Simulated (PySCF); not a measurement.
**AsS (doublet): density, localisation and related maps**

```yaml
atoms:
  - { symbol: As, position_ang: [0.0000, 0.0000, -0.6030] }
  - { symbol: S, position_ang: [0.0000, 0.0000, 1.4130] }
```

Method: PBE0/cc-pVTZ(-PP), non-relativistic Hamiltonian with scalar-relativistic core potentials where named, at a bond length of 2.016 Å in PySCF 2.14.0.

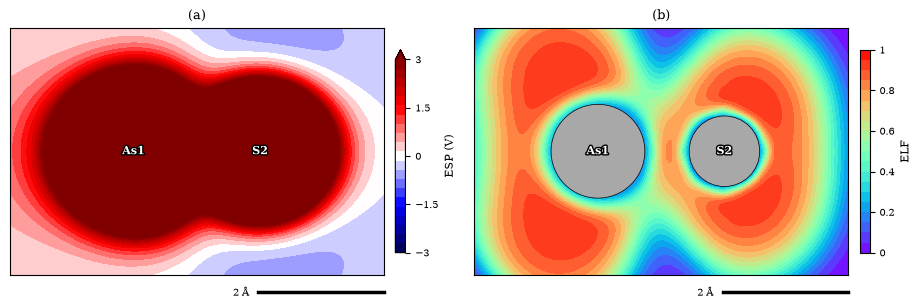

Figure 1. (a) electrostatic potential; (b) ELF on a plane that holds the molecular axis. Grey discs cover the atomic cores in the ELF map.

Describe what can be read from this map.

The plane passes through As and S nuclei.
As–S (2.02 Å): the ELF peaks at about 0.80 between the atoms; a covalent bond.
The ELF also peaks beside As1 and S2, away from the bonds: non-bonding electrons, paired or unpaired.
In this plane, outside the dense part of the molecule, the potential is most negative (−0.6 V) near S2.

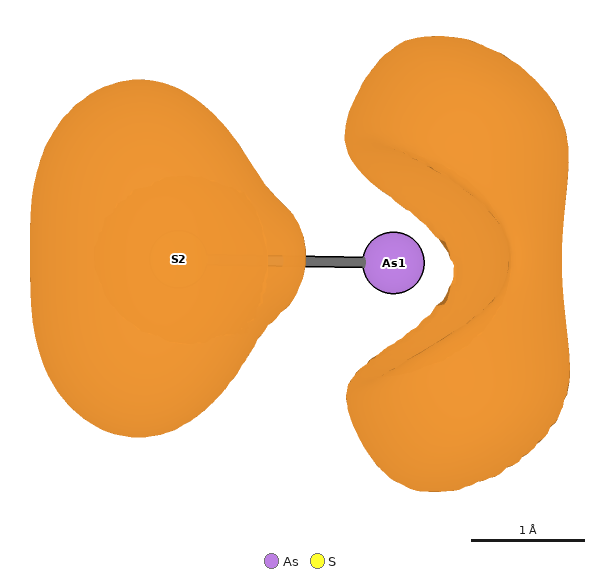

Figure 2. Isosurface of the ELF at 0.75 (orange), seen from one side. Only the valence region is drawn (cores and ρ < 0.01 e/Å³ removed).

Identify the bonds, lone pairs and shells in this picture.

At this value the surface marks out one ring or bowl of non-bonding electrons around As and one ring or bowl of non-bonding electrons around S.

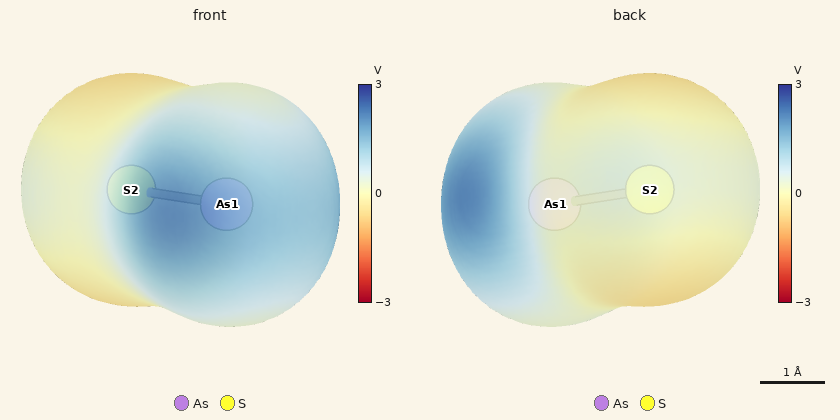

Figure 3. The molecular electrostatic potential painted on the density surface at 0.004 e/bohr³, seen from the front and from behind; the colour scale runs from red (negative) to blue (positive).

Where is the surface potential most negative and most positive?

The most negative region (about −0.5 V) lies over S2, the most positive (about +2.2 V) over As1.
